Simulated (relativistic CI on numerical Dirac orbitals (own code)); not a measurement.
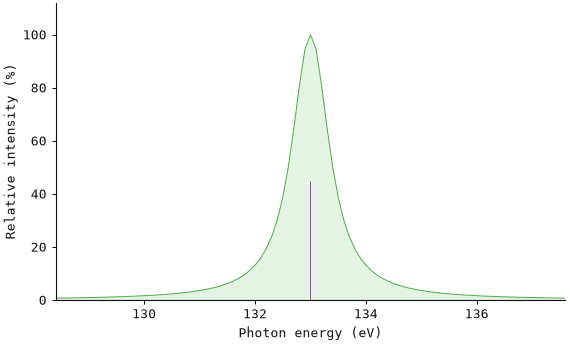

N₄,₅ X-ray absorption of Ce⁴⁺, [Xe], in no crystal field (free ion). Sticks are the strongest transitions, on a scale of their own. Multiplet model: relativistic Dirac–Coulomb–Breit theory, one configuration a step, Slater integrals scaled by 0.8, 10 K, Voigt broadening (Lorentzian 0.75 eV, Gaussian 0.2 eV full widths), computed with a radial Dirac CI code.

**What does the spectrum show?**

The main maxima lie at 133.0 eV (100), heights in % of the largest; the centroid is at 132.9 eV. The ground state has S = 0.00.

Known limits: free-ion energies, so absolute edge positions are off by a few eV from solids; core and valence shell share one n, so the strongest features autoionise and are far broader and can lie several eV off in experiment.
